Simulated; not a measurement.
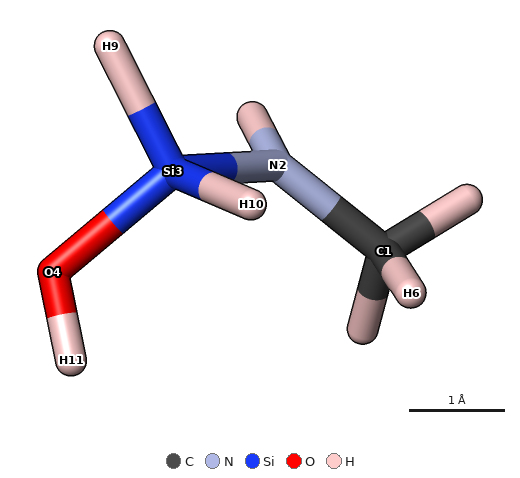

Fig. 1: The structure (stick view, seen at a tilt; atoms are numbered from 1 in the order of the input).

CH7NOSi: single-point calculation

- system: CH7NOSi, SMILES CN[SiH2]O
- method: RKS B2GP-PLYP/x2c-TZVPPall

The geometry comes from this level: PBE0-D4/def2-TZVP.

Input
```yaml
crystal:
  periodic: [true, true, true]
  atoms:
    - {symbol: C, position_ang: [-1.110041, 1.070246, -0.269718]}
    - {symbol: N, position_ang: [-0.615588, -0.029206, 0.528698]}
    - {symbol: Si, position_ang: [0.973716, -0.645376, 0.489722]}
    - {symbol: O, position_ang: [1.353392, -1.734323, -0.692835]}
    - {symbol: H, position_ang: [-1.640544, 0.746958, -1.174166]}
    - {symbol: H, position_ang: [-0.270416, 1.694601, -0.586123]}
    - {symbol: H, position_ang: [-1.785675, 1.709471, 0.306974]}
    - {symbol: H, position_ang: [-1.343985, -0.602044, 0.924861]}
    - {symbol: H, position_ang: [1.190481, -1.406913, 1.739150]}
    - {symbol: H, position_ang: [1.855315, 0.544623, 0.340092]}
    - {symbol: H, position_ang: [1.458646, -1.405037, -1.586056]}
basis:
  gaussian: {orbitals: x2c-TZVPPall, point_charges: [{charge: 1.00, position_ang: [5.926, -0.647, 0.696]}]}
hamiltonian: {xc: {name: B2GP-PLYP}}
```

Hardware: 2 threads of Arm Neoverse V2, 23 GiB of memory available, shared host.

Run as:
```bash
dft run in.yaml --threads 2 --pin off --events-out ev --progress --plain --max-ram 4352MiB
```

Log
```
Error: YAML parse error: error: line 2 column 3: crystal: missing field `lattice` (a structure is typed as `lattice` and `atoms`, a molecule's as `atoms` in Å alone, or read from a run's directory, `checkpoint`)
 --> <input>:2:3
  |
1 | crystal:
2 |   periodic: [true, true, true]
  |   ^ crystal: missing field `lattice` (a structure is typed as `lattice` and `atoms`, a molecule's as `atoms` in Å alone, or read from a run's directory, `checkpoint`)
3 |   atoms:
4 |     - {symbol: C, position_ang: [-1.110041, 1.070246, -0.269718]}
  |
```

Outcome

- outcome: refused by the program

A setting was made wrong on purpose: periodic. The program refused the input: “YAML parse error: error: line 2 column 3: crystal: missing field `lattice` (a structure is typed as `lattice` and `atoms`, a molecule's as `atoms` in Å alone, or read from a run's directory, `checkpoint`) --> <input>:2:3 | 1 | crystal: 2 | periodic: [true, true, true] | ^ crystal: missing field `lattice` (a structure …”

Cost: the run behind this (11 atoms in its input) lasted 0.05 s of wall time on 2 threads of Arm Neoverse V2. The machine was shared, and the program was a development build.
